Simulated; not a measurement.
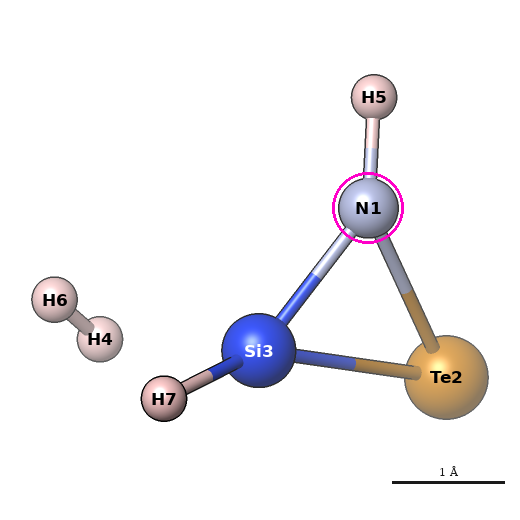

Orthographic view. Distant atoms are faded towards the background colour. State: charge +1, singlet. Computed geometry: PBE0-D4/def2-TZVP optimisation. No frequency run is at hand to confirm it as a minimum.

> Which atoms are bonded to the circled atom?

The circled atom is N1; it is bonded to Te2, Si3, H5.

> Of H4 and H6, which is nearer the viewer?

H6; the bond to H4 points away from the viewer, so it looks shorter than its 0.77 Å.

> Which atom is nearest the viewer?

H7, 1.6 Å in front of the mean position.

The PBE0-D4/def2-TZVP run behind this (7 atoms in its input) took 29 s of wall time on 2 threads of Arm Neoverse V2. The host was shared with other jobs. The program was a development build.
